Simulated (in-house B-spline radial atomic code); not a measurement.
# Eu⁴⁷⁺: excited configurations

Wanted: excitation energies of Eu⁴⁷⁺ as differences of total energies (ΔSCF).

The numbers are computed with in-house B-spline radial atomic code version 1 (Dirac-Hartree-Fock, average of configuration, Fermi nucleus, basis-set limit), except any that are marked as measured or tabulated.

### 1 The atom as given

* element: europium (Z = 63)
* charge: +47
* electrons: 16
* configuration: [Ne] 3s2 3p4
* Hamiltonian: Dirac-Coulomb
* nucleus: Fermi, rms radius 5.112 fm

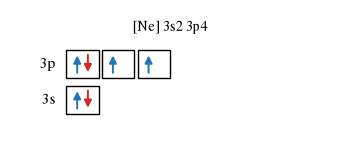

Occupation of the outer shells (arrows by Hund's rule).

The boxes only draw the lowest term's filling; these runs average over all states of the configuration.

Settings of the run:

```ini
Z = 63
electrons = 16.0
configuration = [Ne] 3s2 3p4
hamiltonian = dirac
method = hf
spin_polarised = False
nucleus = fermi
rms_radius = 5.1115
mass_number = 153
atomic_mass = 152.921236789
speed_of_light = 137.035999084
```

From the earlier run of the reference: total energy -8750.531989 hartree. Levels, eight at most:

| orbital | occupation | energy (eV) | <r> (bohr) |
| --- | --- | --- | --- |
| 1s1/2 | 2 | -51944.2 | 0.02231 |
| 2s1/2 | 2 | -11135.5 | 0.09327 |
| 2p1/2 | 2 | -10728.5 | 0.07810 |
| 2p3/2 | 4 | -10063.2 | 0.08452 |
| 3s1/2 | 2 | -4348.85 | 0.2283 |
| 3p1/2 | 1.33333 | -4199.71 | 0.2161 |
| 3p3/2 | 2.66667 | -4032.12 | 0.2258 |

### 2 Run with [Ne] 3s2 3p3 7g1

The settings differ from step 1 so:

```diff
@@ -2,3 +2,3 @@
 electrons = 16.0
-configuration = [Ne] 3s2 3p4
+configuration = [Ne] 3s2 3p3 7g1
 hamiltonian = dirac
```

The program writes no log. Results of the run, from its result record (rounded, main fields):

```text
{
  "status": "converged",
  "scf [iteration, energy, orbital gradient]": [
    [1, -8580.62264303, 10.6],
    [2, -8623.82273071, 0.527],
    [3, -8623.92205127, 0.249],
    [4, -8623.94434115, 0.118],
    [5, -8623.95076301, 0.00639],
    [6, -8623.9507816, 1.89e-05],
    [7, -8623.9507816, 1.72e-07]
  ],
  "energy [hartree]": {"total": -8623.9507816, "kinetic": 9526.35121287, "nuclear": -19020.4336784, "coulomb": 997.091078904, "exact_exchange": -126.959394987},
  "breit [hartree]": {"gaunt": 9.244608, "retardation": -0.8654472, "frequency_dependence": -0.1319144},
  "qed [hartree]": {"self_energy": 7.643027, "uehling": -1.22028, "wichmann_kroll": 0.03753606},
  "recoil [hartree]": 0.02312947,
  "total_with_corrections [hartree]": -8609.22012262,
  "orbitals [hartree, bohr; first row names the columns]": [
    ["name", "occ", "eps", "<r>"],
    ["1s1/2", 2.0, -1913.7709, 0.022305],
    ["2s1/2", 2.0, -413.22347, 0.09316],
    ["2p1/2", 2.0, -398.38224, 0.078004],
    ["2p3/2", 4.0, -373.86847, 0.084412],
    ["3s1/2", 2.0, -162.35087, 0.22733],
    ["3p1/2", 1.0, -157.23955, 0.21495],
    ["3p3/2", 2.0, -151.01542, 0.22453],
    ["7g7/2", 0.44444, -23.631807, 1.3133],
    ["7g9/2", 0.55556, -23.610223, 1.3148]
  ],
  "sum_r [bohr^k]": {"-1": 301.9227, "1": 3.157358, "2": 2.312828},
  "energy_minus_base [hartree]": 126.581207,
  "energy_minus_base_with_corrections [hartree]": 126.425715
}
```

Wall time 0.37 s (1 thread, shared host).

energy_minus_base is the energy less that of the reference run.

### 3 Run with [Ne] 3s2 3p3 6d1

The settings differ from step 2 so:

```diff
@@ -2,3 +2,3 @@
 electrons = 16.0
-configuration = [Ne] 3s2 3p3 7g1
+configuration = [Ne] 3s2 3p3 6d1
 hamiltonian = dirac
```

Results of the run:

```text
{
  "status": "converged",
  "scf [iteration, energy, orbital gradient]": [
    [1, -8590.29789556, 10.6],
    [2, -8633.44749935, 0.527],
    [3, -8633.54710316, 0.249],
    [4, -8633.56945462, 0.118],
    [5, -8633.57589266, 0.00642],
    [6, -8633.57591137, 1.9e-05],
    [7, -8633.57591137, 1.7e-07]
  ],
  "energy [hartree]": {"total": -8633.57591137, "kinetic": 9536.24244774, "nuclear": -19044.9115947, "coulomb": 1002.15466591, "exact_exchange": -127.061430304},
  "breit [hartree]": {"gaunt": 9.253027, "retardation": -0.8675491, "frequency_dependence": -0.1318908},
  "qed [hartree]": {"self_energy": 7.642819, "uehling": -1.220225, "wichmann_kroll": 0.03753441},
  "recoil [hartree]": 0.02312944,
  "total_with_corrections [hartree]": -8618.83906702,
  "orbitals [hartree, bohr; first row names the columns]": [
    ["name", "occ", "eps", "<r>"],
    ["1s1/2", 2.0, -1913.3788, 0.022305],
    ["2s1/2", 2.0, -412.87003, 0.093168],
    ["2p1/2", 2.0, -398.01856, 0.078012],
    ["2p3/2", 4.0, -373.50938, 0.084421],
    ["3s1/2", 2.0, -162.09199, 0.2274],
    ["3p1/2", 1.0, -156.973, 0.21502],
    ["3p3/2", 2.0, -150.75408, 0.22461],
    ["6d3/2", 0.4, -33.34195, 1.0171],
    ["6d5/2", 0.6, -33.180625, 1.0224]
  ],
  "sum_r [bohr^k]": {"-1": 302.3112, "1": 2.863965, "2": 1.534364},
  "energy_minus_base [hartree]": 116.956077,
  "energy_minus_base_with_corrections [hartree]": 116.806771
}
```

Run time: 0.35 s. Hardware: 1 thread, shared host.

### 4 [Ne] 3s1 3p4 4d1

The settings differ from step 3 so:

```diff
@@ -2,3 +2,3 @@
 electrons = 16.0
-configuration = [Ne] 3s2 3p3 6d1
+configuration = [Ne] 3s1 3p4 4d1
 hamiltonian = dirac
```

Results of the run:

```text
{
  "status": "converged",
  "scf [iteration, energy, orbital gradient]": [
    [1, -8624.16251198, 10.8],
    [2, -8666.8748016, 0.523],
    [3, -8666.99002829, 0.246],
    [4, -8667.01559095, 0.116],
    [5, -8667.02284275, 0.00688],
    [6, -8667.02286809, 1.16e-05],
    [7, -8667.02286809, 6.3e-08]
  ],
  "energy [hartree]": {"total": -8667.02286809, "kinetic": 9559.20293843, "nuclear": -19127.894805, "coulomb": 1027.00339668, "exact_exchange": -125.334398159},
  "breit [hartree]": {"gaunt": 9.32328, "retardation": -0.8888603, "frequency_dependence": -0.1376324},
  "qed [hartree]": {"self_energy": 7.536871, "uehling": -1.203266, "wichmann_kroll": 0.03702608},
  "recoil [hartree]": 0.02281447,
  "total_with_corrections [hartree]": -8652.33263447,
  "orbitals [hartree, bohr; first row names the columns]": [
    ["name", "occ", "eps", "<r>"],
    ["1s1/2", 2.0, -1911.3296, 0.022307],
    ["2s1/2", 2.0, -410.89568, 0.093304],
    ["2p1/2", 2.0, -396.1713, 0.078044],
    ["2p3/2", 4.0, -371.68027, 0.08446],
    ["3s1/2", 1.0, -161.0965, 0.22757],
    ["3p1/2", 1.3333, -155.25689, 0.21543],
    ["3p3/2", 2.6667, -149.04318, 0.22512],
    ["4d3/2", 0.4, -76.61888, 0.40728],
    ["4d5/2", 0.6, -76.063056, 0.41094]
  ],
  "sum_r [bohr^k]": {"-1": 303.6282, "1": 2.249745, "2": 0.5503493},
  "energy_minus_base [hartree]": 83.5091205,
  "energy_minus_base_with_corrections [hartree]": 83.3132032
}
```

It took 0.34 s on 1 thread, shared host.

### 5 Run with [Ne] 3s1 3p4 5s1

The settings differ from step 4 so:

```diff
@@ -2,3 +2,3 @@
 electrons = 16.0
-configuration = [Ne] 3s1 3p4 4d1
+configuration = [Ne] 3s1 3p4 5s1
 hamiltonian = dirac
```

Results of the run:

```text
{
  "status": "converged",
  "scf [iteration, energy, orbital gradient]": [
    [1, -8600.02439665, 10.8],
    [2, -8642.76910646, 1.42],
    [3, -8642.85081476, 0.552],
    [4, -8642.87101563, 0.193],
    [5, -8642.88007416, 0.11],
    [6, -8642.88010874, 0.00755],
    [7, -8642.88007984, 0.0171],
    [8, -8642.88008484, 0.000792],
    [9, -8642.880085, 0.000587],
    [10, -8642.88008501, 3.64e-05],
    [11, -8642.88008501, 1.5e-06],
    [12, -8642.88008501, 2.39e-07]
  ],
  "energy [hartree]": {"total": -8642.88008501, "kinetic": 9538.09477475, "nuclear": -19066.2777337, "coulomb": 1010.42664248, "exact_exchange": -125.1237685},
  "breit [hartree]": {"gaunt": 9.316798, "retardation": -0.8847131, "frequency_dependence": -0.1374402},
  "qed [hartree]": {"self_energy": 7.558356, "uehling": -1.206508, "wichmann_kroll": 0.03712392},
  "recoil [hartree]": 0.02288558,
  "total_with_corrections [hartree]": -8628.17358209,
  "orbitals [hartree, bohr; first row names the columns]": [
    ["name", "occ", "eps", "<r>"],
    ["1s1/2", 2.0, -1912.487, 0.022307],
    ["2s1/2", 2.0, -412.07577, 0.093284],
    ["2p1/2", 2.0, -397.34552, 0.078028],
    ["2p3/2", 4.0, -372.84867, 0.08444],
    ["3s1/2", 1.0, -160.09972, 0.22819],
    ["3p1/2", 1.3333, -156.19806, 0.21513],
    ["3p3/2", 2.6667, -149.96601, 0.22478],
    ["5s1/2", 1.0, -54.092755, 0.69028]
  ],
  "sum_r [bohr^k]": {"-1": 302.6502, "1": 2.529711, "2": 0.8925919},
  "energy_minus_base [hartree]": 107.651904,
  "energy_minus_base_with_corrections [hartree]": 107.472256
}
```

Run time: 0.36 s. Hardware: 1 thread, shared host.

### 6 Run with [Ne] 3s2 3p3 3d1

The settings differ from step 5 so:

```diff
@@ -2,3 +2,3 @@
 electrons = 16.0
-configuration = [Ne] 3s1 3p4 5s1
+configuration = [Ne] 3s2 3p3 3d1
 hamiltonian = dirac
```

Results of the run:

```text
{
  "status": "converged",
  "scf [iteration, energy, orbital gradient]": [
    [1, -8697.10286996, 10.5],
    [2, -8740.16842094, 0.542],
    [3, -8740.29671121, 0.254],
    [4, -8740.32500242, 0.119],
    [5, -8740.33296742, 0.0073],
    [6, -8740.33299784, 2.08e-05],
    [7, -8740.33299784, 2.55e-07]
  ],
  "energy [hartree]": {"total": -8740.33299784, "kinetic": 9643.51275278, "nuclear": -19314.0647644, "coulomb": 1059.11093966, "exact_exchange": -128.891925873},
  "breit [hartree]": {"gaunt": 9.324992, "retardation": -0.8833565, "frequency_dependence": -0.1318648},
  "qed [hartree]": {"self_energy": 7.638712, "uehling": -1.219535, "wichmann_kroll": 0.03751329},
  "recoil [hartree]": 0.02313151,
  "total_with_corrections [hartree]": -8725.54340539,
  "orbitals [hartree, bohr; first row names the columns]": [
    ["name", "occ", "eps", "<r>"],
    ["1s1/2", 2.0, -1909.0551, 0.022305],
    ["2s1/2", 2.0, -408.80436, 0.093261],
    ["2p1/2", 2.0, -393.8789, 0.078098],
    ["2p3/2", 4.0, -369.40919, 0.084529],
    ["3s1/2", 2.0, -159.36262, 0.2286],
    ["3p1/2", 1.0, -154.16836, 0.21631],
    ["3p3/2", 2.0, -148.03228, 0.22601],
    ["3d3/2", 0.4, -140.89013, 0.19489],
    ["3d5/2", 0.6, -139.47715, 0.19788]
  ],
  "sum_r [bohr^k]": {"-1": 306.5835, "1": 2.047656, "2": 0.40751},
  "energy_minus_base [hartree]": 10.1989908,
  "energy_minus_base_with_corrections [hartree]": 10.1024323
}
```

It took 0.3 s on 1 thread, shared host.

### 7 The excitation energies

| net move | configuration | energy above the reference (eV) | with Breit, QED, recoil (eV) | largest <r> (bohr) |
| --- | --- | --- | --- | --- |
| 3p → 3d | [Ne] 3s2 3p3 3d1 | 277.53 | 274.90 | 0.229 |
| 3s → 4d | [Ne] 3s1 3p4 4d1 | 2272.40 | 2267.07 | 0.411 |
| 3s → 5s | [Ne] 3s1 3p4 5s1 | 2929.36 | 2924.47 | 0.690 |
| 3p → 6d | [Ne] 3s2 3p3 6d1 | 3182.54 | 3178.47 | 1.02 |
| 3p → 7g | [Ne] 3s2 3p3 7g1 | 3444.45 | 3440.22 | 1.31 |

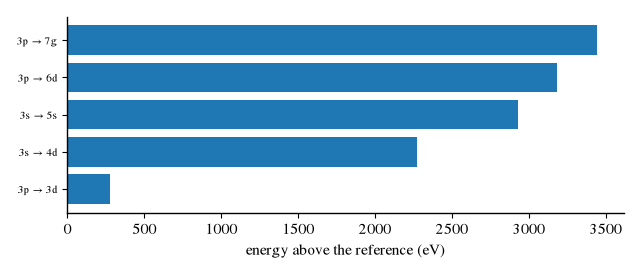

Energy of each configuration above the reference.

Quantum defects of the promoted electron, δ = n − ζ/√(−2ε) with ζ = 48 and ε its orbital energy in hartree:

| promotion | δ |
| --- | --- |
| 3s → 4d | 0.114 |
| 3s → 5s | 0.385 |
| 3p → 6d | 0.113 |
| 3p → 7g | 0.016 |

**Reading.** The energies run from 277.53 eV (3p → 3d) to 3444.45 eV (3p → 7g). The defect is largest for 5s (0.39) and least for 7g (0.02): low angular momentum penetrates the core, high angular momentum stays outside it. Two partly filled shells share a symmetry and can mix in the average, which may lower the energy, for: 3s → 5s. These are averages over configurations, without correlation, not spectroscopic levels.
